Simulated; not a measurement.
C$_{3}$HFS (charge +1, doublet)

Input

```
crystal:
  periodic: [false, false, false]
  atoms:
    - {symbol: C, position_ang: [-1.086147, 1.016167, -1.302008]}
    - {symbol: C, position_ang: [-0.204721, 0.027815, -1.103342]}
    - {symbol: C, position_ang: [0.668540, -0.901130, -0.960567]}
    - {symbol: F, position_ang: [-2.093938, 1.197561, -0.507504]}
    - {symbol: S, position_ang: [1.719182, -2.028906, -0.777876]}
    - {symbol: H, position_ang: [-1.011827, 1.719781, -2.132761]}
basis:
  gaussian:
    orbitals: def2-TZVPD
total_charge: 1
magnetization:
  spin_polarized: true
  initial_magnetization: 1
hamiltonian:
  xc: pbe0
output:
  forces: true
  orbitals: {seedname: orbitals}
```

Run with:

```sh
dft run input.yaml --threads 1 --pin off --max-ram 2610MiB --events-out events.jsonl --progress --plain --runs-dir runs
```

Geometry: B3LYP/6-31G*.

All numbers below come from isolated molecule in a Gaussian basis; Kohn-Sham density functional theory, functional PBE0.

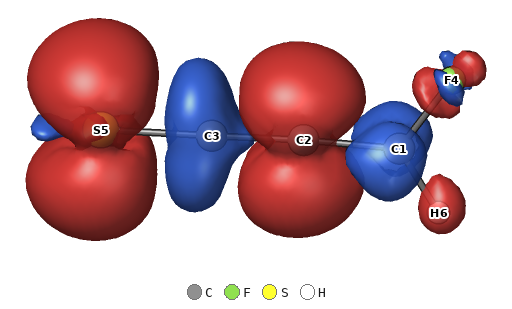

Figure 1. Isosurfaces of the spin density at +0.02 (red) and −0.02 e/Å³ (blue), seen at a tilt.

> Where is the unpaired spin?

The unpaired spin (1 electron) lies mostly on S5 (about 0.6) and C2 (about 0.4), in electrons by Hirshfeld's partition.

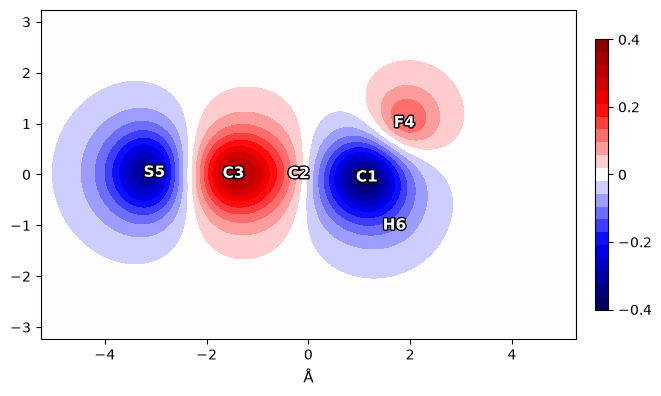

Figure 2. One frontier orbital on a plane 0.8 Å above the molecular plane (values in Å⁻³ᐟ²; the overall sign is arbitrary).

> Which orbital is it: HOMO (α) or LUMO (α)?

The LUMO (α), at −9.28 eV. By Hirshfeld shares it lies mainly on C1 (about 30 %), S5 (about 25 %), C3 (about 25 %), C2 (about 10 %) and F4 (about 10 %); it changes sign across the molecular plane (π type); π-bonding across C2–C3; π-antibonding (a node) across C1–C2 and C3–S5.

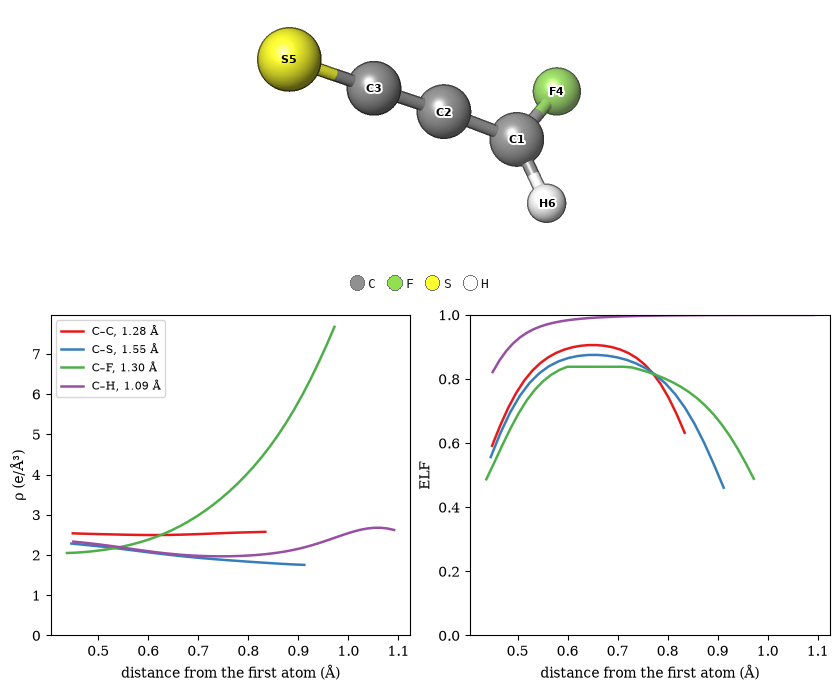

Figure 3. Total electron density and ELF along straight lines between neighbouring atoms. The curves leave out the atomic cores. The structure is drawn too.

> What can be read from the curves?

C–C (1.28 Å): ρ is about 2.5 e/Å³ halfway; the ELF peaks at about 0.90 between the atoms: a short, multiple covalent bond.
C–S (1.55 Å): ρ at the midpoint is about 1.9 e/Å³; the ELF peaks at about 0.90 between the atoms; a covalent bond.
C–F (1.30 Å): ρ is about 2.6 e/Å³ halfway; the ELF peaks at about 0.85 between the atoms: a shared but strongly polarised pair.
C–H (1.09 Å): ρ is about 2.2 e/Å³ halfway; the ELF climbs to about 1 towards the hydrogen, as it does in any bond to H (a covalent bond by its length).

Time and hardware: the run behind this (6 atoms in its input) took 68 s of wall time on one thread of Intel Xeon at 2.5 GHz (Skylake/Cascade Lake). The host was shared with other jobs. The program was a development build.
